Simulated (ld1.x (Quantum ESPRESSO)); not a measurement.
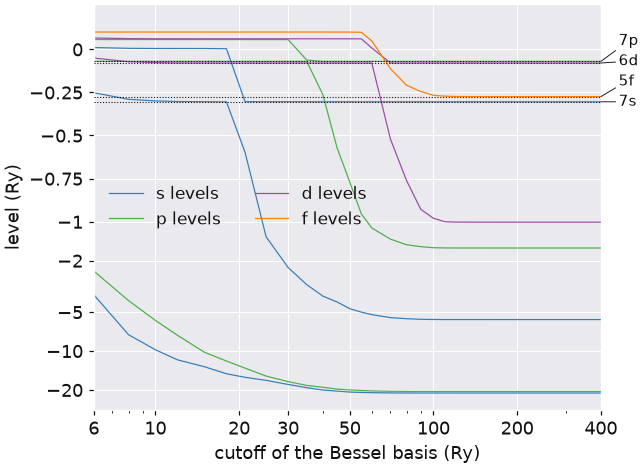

The pseudo-atom Hamiltonian at the reference potential is diagonalised in spherical Bessel functions (20 bohr box) up to the cutoff. Curves: the lowest levels of each channel that holds a bound state. Dotted lines: the all-electron valence levels.

Input of ld1.x (Quantum ESPRESSO) 7.5:

```
 &input
   title='Bk', zed=97., rel=1, dft='PZ', iswitch=3,
   config='[Rn] 5f9 6d0 7s2 7p0',
   nld=4, rlderiv=4.25, eminld=-2.0, emaxld=5.0, deld=0.02
 /
 &inputp
   pseudotype=2, tm=.true., lloc=3,
   nlcc=.true., rcore=1.35,
   file_pseudopw='Bk.UPF', file_wfcaegen='ae.wfc', file_wfcncgen='nc.wfc', file_beta='beta', file_chi='chi'
 /
4
7S  1  0   2.00   0.00  2.48  2.48  0.0
7P  2  1   0.00   0.00  3.90  3.90  0.0
6D  3  2   0.00   0.00  2.62  2.62  0.0
5F  4  3   9.00   0.00  1.56  1.56  0.0
 &test
   configts(1)='5f9 6d0 7s2 7p0'
 /
```

Launched with:
```bash
ld1.x < Bk.in > Bk.out
```

Functional and relativity: LDA (PZ), scalar-relativistic.

Q: Does every curve settle on an all-electron level?

A: Ghost states below the valence levels: s at -287.7 eV, p at -279.7 eV, s at -77.8 eV, p at -21.7 eV, d at -13.7 eV. A ghost is a curve that settles on no dotted line: a bound state with no counterpart among the valence levels. In Ry: s -21.14, p -20.56, s -5.71, p -1.60, d -1.01.

Q: Does the ghost need a high cutoff to show?

A: The lowest s curve lies clearly below the lowest valence level of its channel already at the lowest cutoff, 6 Ry, and ends at -21.14 Ry.

Q: Read the all-electron valence levels.

A: 7s: -0.30 Ry; 7p: -0.07 Ry; 6d: -0.08 Ry; 5f: -0.27 Ry.

Cost: the run behind this took 3.2 s of wall time on one thread (processor not recorded).
